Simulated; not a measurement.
C2H4O3S: several calculations on one system

**1. Relaxation**

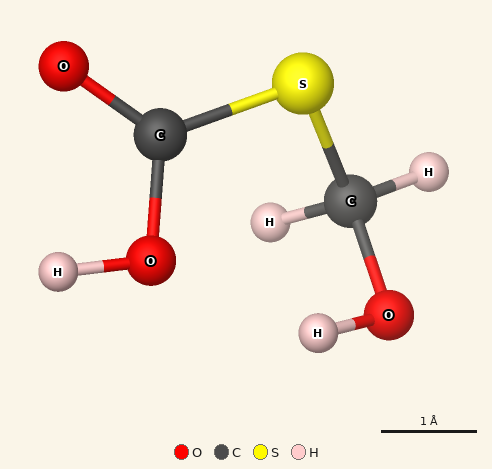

Starting structure of C$_{2}$H$_{4}$O$_{3}$S. The picture is a ball-and-stick view, seen at a tilt.

The run was meant to prepare an end point of a later path (torsion) calculation, from a guessed geometry; whether the relaxed structure still is that end point isn't judged here.

The calculation used an electronic-structure code, RKS PBE-D4/def2-SVP.

Input file:
```yaml
crystal:
  periodic: [false, false, false]
  atoms:
    - { symbol: O, position_ang: [0.278, -1.4748, 2.157] }
    - { symbol: C, position_ang: [0.069, -0.5897, 1.2761] }
    - { symbol: O, position_ang: [1.021, 0.3141, 1.027] }
    - { symbol: S, position_ang: [-1.3053, -0.4475, 0.3268] }
    - { symbol: C, position_ang: [-0.6589, -0.0054, -1.2673] }
    - { symbol: O, position_ang: [-0.2281, 1.367, -1.2693] }
    - { symbol: H, position_ang: [1.757, 0.0639, 1.7108] }
    - { symbol: H, position_ang: [-1.3808, -0.0972, -2.0354] }
    - { symbol: H, position_ang: [0.185, -0.6325, -1.4623] }
    - { symbol: H, position_ang: [0.3463, 1.4509, -0.4603] }
basis:
  gaussian: { orbitals: def2-SVP }
hamiltonian:
  xc: pbe
  dispersion: d4
relax:
  f_tol: 0.015
  max_steps: 40
output:
  orbitals: {}
```

Run as
```bash
dft run input.yaml --threads 2 --pin off --max-ram 3072MiB --backend cpu --events-out ev --progress --plain --runs-dir out
```

Question: Where does the relaxation end?

Answer: Over 8 accepted moves (9 points after the start) the energy falls by 0.781 eV. The largest force component goes from 3.5 to 0.0088 eV/Å. The line search rejected the trial step at point 3 of the run, counted from 0. O1 moves most after the best rigid fit: 0.48 Å. By element the largest moves are O 0.48 Å, S 0.37 Å, H 0.20 Å, C 0.12 Å. Some distances before and after: S4–C5 1.776 → 1.882 Å, C2–S4 1.676 → 1.776 Å, C5–O6 1.438 → 1.379 Å, O1–C2 1.266 → 1.209 Å. Among the angles between lasting bonds that change: S4–C5–H8 112.4° → 102.6°, O6–C5–H9 108.8° → 114.3°, S4–C5–O6 110.3° → 115.5°. Among other motions, groups turn about C2–S4 by about 35°. The run took 21 s on 2 threads of Arm Neoverse V1, on a shared host, peak memory 0.14 GiB.

Step by step:

| step | E − E(0), eV | largest force component, eV/Å | note |
| --- | --- | --- | --- |
| 0 | 0.0000 | 3.5279 |  |
| 1 | -0.4482 | 4.3785 |  |
| 2 | -0.6154 | 2.7106 |  |
| 3 | -0.5782 | 4.0843 | rejected |
| 4 | -0.7621 | 0.4243 |  |
| 5 | -0.7749 | 0.2253 |  |
| 6 | -0.7802 | 0.0839 |  |
| 7 | -0.7810 | 0.0365 |  |
| 8 | -0.7812 | 0.0461 |  |
| 9 | -0.7812 | 0.0088 |  |

Final geometry:

```xyz
10

O     0.0816   -1.1621    2.4700
C     0.0675   -0.6717    1.3645
O     1.1091    0.0739    0.8596
S    -1.2934   -0.8044    0.2318
C    -0.6041    0.0851   -1.2768
O    -0.3463    1.4288   -1.1062
H     1.7909    0.0749    1.5672
H    -1.4155   -0.0381   -2.0222
H     0.2785   -0.5142   -1.5938
H     0.4148    1.4768   -0.4911
```

The end point in the same view:

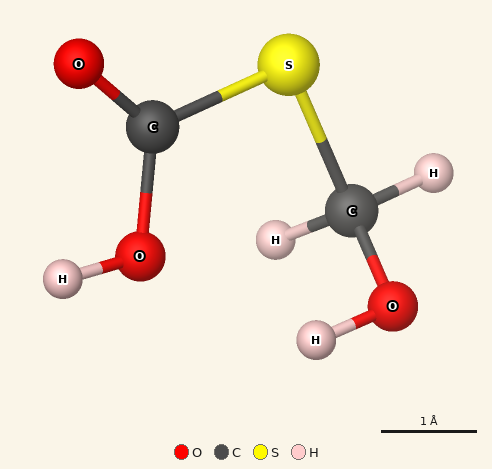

**2. Relaxation**

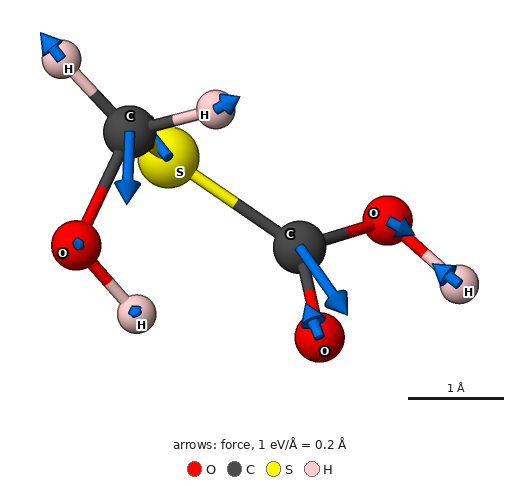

Starting geometry of C2H4O3S with the computed forces as blue arrows. A ball-and-stick model, seen from a free direction.

The run was meant to prepare an end point of a later path (torsion) calculation, from a guessed geometry; whether the relaxed structure still is that end point isn't judged here.

These are results of an electronic-structure code, RKS PBE-D4/def2-SVP, not measurements.

Input file:
```yaml
crystal:
  periodic: [false, false, false]
  atoms:
    - { symbol: O, position_ang: [0.278, -1.4748, 2.157] }
    - { symbol: C, position_ang: [0.069, -0.5897, 1.2761] }
    - { symbol: O, position_ang: [1.021, 0.3141, 1.027] }
    - { symbol: S, position_ang: [-1.3053, -0.4475, 0.3268] }
    - { symbol: C, position_ang: [-2.62445, -0.81999, 1.4562] }
    - { symbol: O, position_ang: [-2.6689, -2.23237, 1.72507] }
    - { symbol: H, position_ang: [1.757, 0.0639, 1.7108] }
    - { symbol: H, position_ang: [-3.57338, -0.55531, 1.07017] }
    - { symbol: H, position_ang: [-2.42779, -0.30056, 2.36996] }
    - { symbol: H, position_ang: [-1.73166, -2.47268, 1.96023] }
basis:
  gaussian: { orbitals: def2-SVP }
hamiltonian:
  xc: pbe
  dispersion: d4
relax:
  f_tol: 0.015
  max_steps: 40
```

Run as
```bash
dft run input.yaml --threads 2 --pin off --max-ram 3072MiB --backend cpu --events-out ev --progress --plain --runs-dir out
```

Is this structure relaxed? If not, where do the atoms go?

Answer. It isn't relaxed: the largest force vector, on C2, is 4.96 eV/Å. The final displacements have little in common with the starting forces (cosine between the two patterns 0.18). Over 9 geometry steps the energy falls by 19.1 kcal/mol. The largest force component goes from 3.7 to 0.0051 eV/Å. The atom that moves furthest after the best rigid fit is S4 (0.47 Å). Largest moves by element: S 0.47 Å, H 0.40 Å, O 0.39 Å, C 0.16 Å. Some distances before and after: S4–C5 1.776 → 1.894 Å, C2–S4 1.676 → 1.772 Å, C5–O6 1.438 → 1.372 Å, O3–H7 1.035 → 0.983 Å. Among the angles between lasting bonds that change: S4–C5–H8 112.4° → 103.2°, C2–S4–C5 103.4° → 95.1°, O6–C5–H9 108.8° → 114.4°. Among other motions, groups turn about C2–S4 by about 35°. The run took 22 s on 2 threads of Arm Neoverse V1, with other jobs on the host, peak memory 0.14 GiB.

**3. Path**

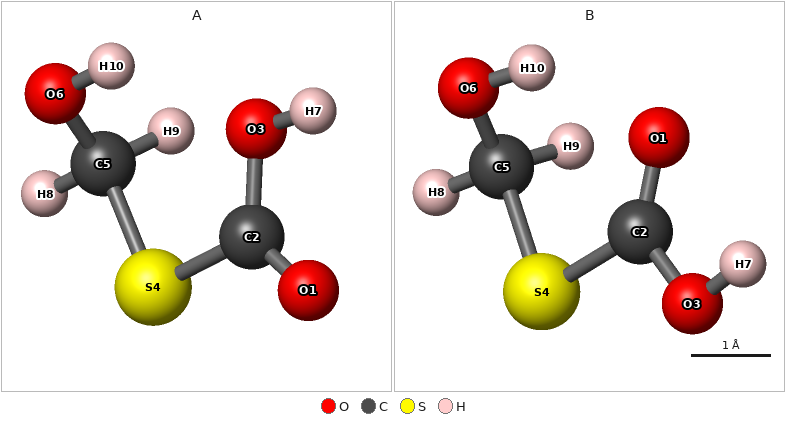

The two relaxed end points of a path for C2H4O3S. The picture is a ball-and-stick view, seen from a free direction.

Computed with an electronic-structure code, RKS PBE-D4/def2-SVP.

Settings: 7 movable images; climbing image; force threshold 0.05 eV/Å; iteration limit 60.

Start:
```xyz
10

O     0.0829   -1.1643    2.4689
C     0.0682   -0.6730    1.3638
O     1.1098    0.0725    0.8588
S    -1.2936   -0.8039    0.2321
C    -0.6050    0.0866   -1.2762
O    -0.3464    1.4300   -1.1046
H     1.7922    0.0725    1.5659
H    -1.4171   -0.0355   -2.0212
H     0.2770   -0.5129   -1.5944
H     0.4153    1.4770   -0.4900
```

End:
```xyz
10

O     1.2543    0.3871    0.6304
C     0.4149   -0.3883    1.0747
O     0.5199   -0.9902    2.2754
S    -1.0908   -0.8546    0.2645
C    -0.7143    0.0811   -1.3383
O    -0.5132    1.4293   -1.1783
H     1.3517   -0.6484    2.6722
H    -1.6173   -0.0986   -1.9552
H     0.1520   -0.4643   -1.7772
H     0.3261    1.4956   -0.6651
```

Q: What barrier does the band find between them, and by what path?

A: Forward barrier 0.43 eV, backward barrier 0.59 eV, with image 3 at the top; the reaction energy is −0.16 eV. The motion is a rotation about the C2–S4 bond by about 180°. No bond forms or breaks between the ends. Bond angles that change up to the highest image, for instance: C2–S4–C5 101.3° → 94.5°, O3–C2–S4 112.7° → 110.3°. The band is converged. At the top, the vibrational analysis gives one imaginary mode (106i cm⁻¹), as a transition state must have.

Energies of the converged images:

```tsv
image	path (Å)	E (eV)
0	0.00	0.000
1	0.76	0.095
2	1.52	0.308
3	2.28	0.431
4	2.91	0.349
5	3.55	0.178
6	4.19	0.026
7	4.82	-0.087
8	5.46	-0.157
```

The geometry at the top of the path:

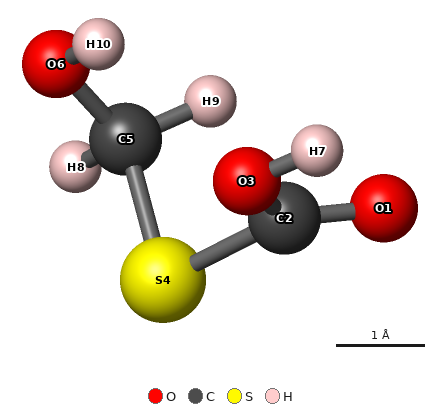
